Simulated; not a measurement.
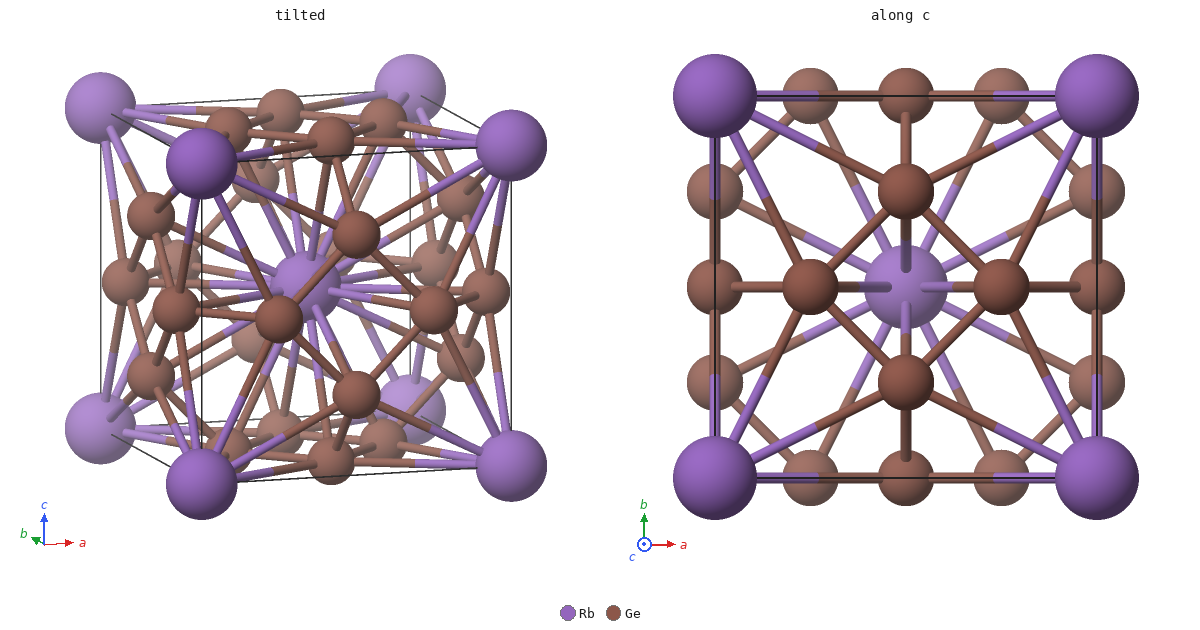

An orthographic ball-and-stick view of the structure, slightly off an axis and along the c axis. The conventional unit cell is drawn as a box. Cell: a = 7.20 Å, b = 7.20 Å, c = 7.20 Å, α = 90.00°, β = 90.00°, γ = 90.00°.

The model was built from a structure type filled with these elements by a generator (whether the compound takes this form wasn't checked). Earlier steps of the study, as a rule a relaxation of our own, may have changed the cell and positions, so they can lie some per cent off the listed ones. A calculation with the program used it as input.

In words:

Answer. Formula: RbGe$_{6}$. It belongs to space group Im-3m (No. 229) and has a body-centred cubic lattice. One cell contains 2 Rb, 12 Ge, 14 atoms in all. Rb is coordinated by 24 Ge at about 4.0 Å. The neighbours of Ge are four Rb and four Ge in a distorted cubic arrangement (about 4.0 Å to Rb, 2.5 Å to Ge). The bonds build a three-dimensional framework.

The calculation used an electronic-structure code, DFT PBE, scalar-relativistic, plane waves, PAW, with plane waves up to 420 eV, k-points about 0.15 Å⁻¹ apart, Gaussian smearing of 0.1 eV, no spin polarisation.

How large a gap does the method give, if there is one?

Answer. A metal: bands cross the Fermi level.

What are the atomic charges by Bader's partition?

Answer. Rb +0.78 e; Ge -0.13 e.

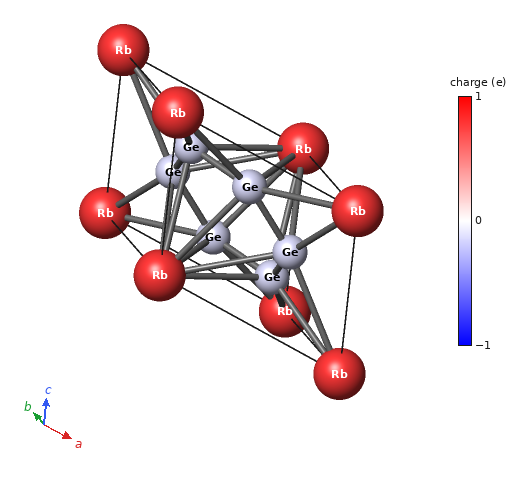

The atoms coloured by those charges. The run's cell of 7 atoms is drawn, so axes and origin can differ from the first picture.

Can this geometry be taken as optimised?

Answer. Yes. All forces vanish to within 0.01 eV/Å. The pressure is 0.0 GPa, close to zero.

Cost: the PBE single point behind this (7 atoms in its input) needed 25 s on 4 threads of Arm Neoverse V2, with a peak memory of 0.94 GiB. Launch command: `dft run input.yaml --threads 4 --pin off --max-ram 8192MiB --backend cpu --events-out ev --progress --plain --runs-dir out`. The host was shared, and the program was a development build.
